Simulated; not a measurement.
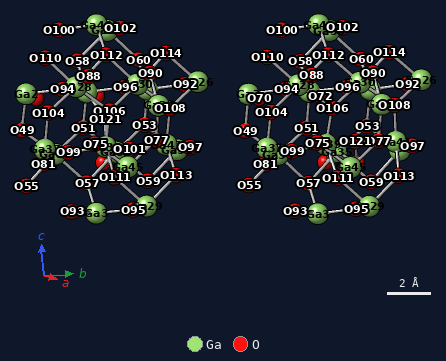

Two geometries of a defect cell of composition Ga48O73 (cell charge +1), drawn at one scale. One is the start of a relaxation, the other its converged end. The picture is a ball-and-stick view of the atoms within 5.0 Å of the atom that moves most (axes of the cell of the calculation (origin shifted)), seen slightly off an axis.

Computed with DFT, PBEsol, PAW, plane waves. (plane-wave cutoff 420 eV; k-point mesh 1 × 1 × 1; mesh shifted by (0.25, 0.25, 0.25); collinear spin; atoms relaxed in a fixed cell; force threshold 0.03 eV/Å; at most 80 steps)

Which geometry has the lower energy?

Answer. The right one is the relaxed one. The atoms of the start lie slightly off their symmetric places, so part of the fall in energy undoes that. Over 23 geometry steps the energy falls by 4.917 eV per cell of the calculation. Largest force component: 3.1 eV/Å at the start, 0.0097 eV/Å at the end. The atom that moves furthest is an O atom (1.70 Å along [1 3 −2]). Largest moves by element: O 1.70 Å, Ga 0.45 Å. The cell stays as it was. Near-neighbour distances that change, for instance: Ga–O 1.848 → 3.482 Å, Ga–O 3.158 → 1.941 Å, Ga–O 1.834 → 2.811 Å, Ga–O 1.820 → 2.403 Å. New bonds form, among them: Ga–O (3.16 → 1.94 Å), O–O (1.84 → 1.36 Å). Bonds break, among them: Ga–O (1.82 → 2.40 Å), Ga–O (1.83 → 2.81 Å), Ga–O (1.85 → 3.48 Å). Among the angles between lasting bonds that change: O–Ga–O 166.6° → 97.7°, O–Ga–O 84.8° → 110.2°, O–Ga–O 91.9° → 67.9°. The program noted that the starting moments weren't kept. The run may lie on a higher electronic state than the lowest, so the end point isn't shown to be the ground-state structure.

Limits of the set-up: the cell is charged, on a uniform background, and energies carry no finite-size correction.

Time and hardware: the run behind this (121 atoms in its input, 2 SCF iterations) took 58 s on one NVIDIA GB200 GPU, with 8 threads of Arm Neoverse V2. The command was `dft run in.yaml --threads 8 --pin off --max-ram 118750MiB --runs-dir r --events-out ev --progress --plain --backend cuda --devices 0, --max-vram 170GiB`. The host was shared, so the time is rough. The program was a development build.
